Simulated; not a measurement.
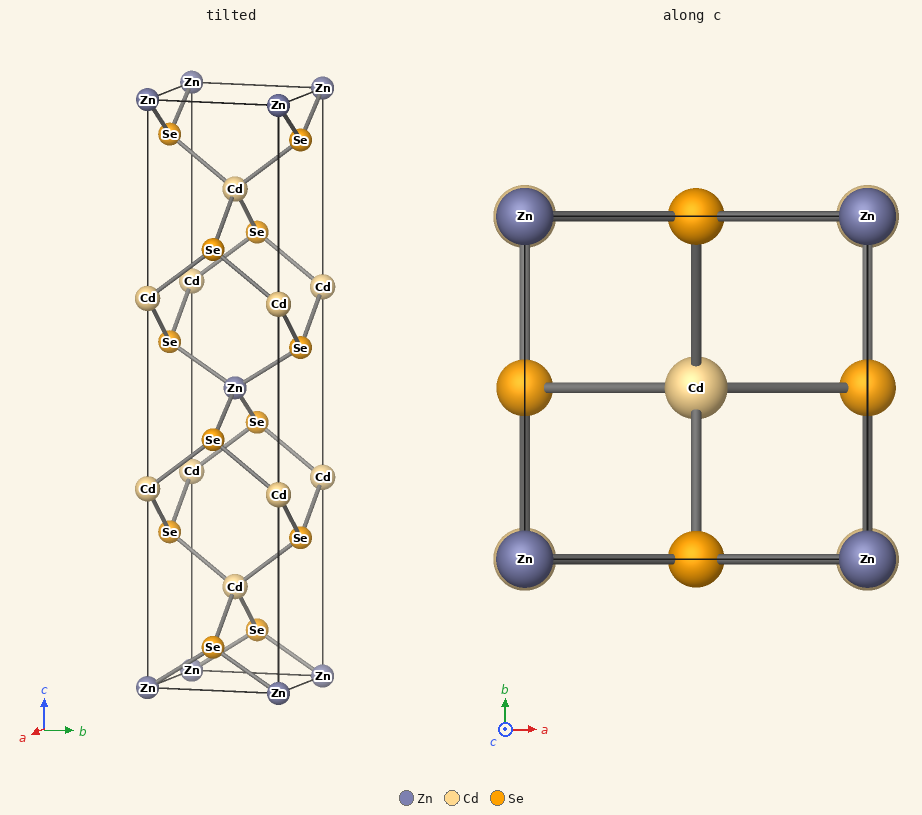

View slightly off an axis and along the c axis, drawn as a ball-and-stick model. Atoms at the boundary of the conventional unit cell (the box) are drawn once for each face, edge or corner they touch.

ZnCd2Se3, space group I-4m2 (No. 119), a = 4.254 Å, b = 4.254 Å, c = 18.269 Å, α = 90.00°, β = 90.00°, γ = 90.00°. Starting structure: a structure type filled with these elements by a generator (whether the compound takes this form wasn't checked). Earlier steps of the study, as a rule a relaxation of our own, may have changed the cell and positions, so they can lie some per cent off the listed ones. The program was used for an electronic-structure calculation on it.

This one geometry was computed with an electronic-structure code (DFT, plane waves, PAW) at three levels of theory: r2SCAN, LDA and PBE.

Which level gives the highest pressure at this volume, and what does that say about its equilibrium volume?

Answer. Highest: PBE (0.0 GPa), which points to the largest equilibrium volume. Lowest, with the smallest volume: LDA (-4.6 GPa). Levels within 0.5 GPa of each other can't be told apart.

How does the band gap change with the level of theory?

Answer. LDA: a gap of 0.34 eV, direct; PBE: a gap of 0.61 eV, direct; r2SCAN: a gap of 1.11 eV, direct.

Collect the results in a table.

Answer.
| level | cutoff (eV) | k-mesh of the run's cell | gap (eV) | pressure (GPa) |
| --- | --- | --- | --- | --- |
| r2SCAN | 500 | 10×10×10 | 1.11 | -1.7 |
| LDA | 420 | 10×10×10 | 0.34 | -4.6 |
| PBE | 420 | 10×10×10 | 0.61 | 0.0 |

Gaps are taken on the k-mesh, the band path or extra points of each run.

Wall times with 6 atoms in the input: PBE single point, 2.7 min; LDA single point, 2.7 min; r2SCAN single point, 4.8 min. They ran on 4 threads of Arm Neoverse V1. Launch command: `dft run input.yaml --threads 4 --pin off --max-ram 8192MiB --backend cpu --events-out ev --progress --plain --runs-dir out`. Each time covers all that its run computed. The hosts were shared with other jobs. The program was a development build.
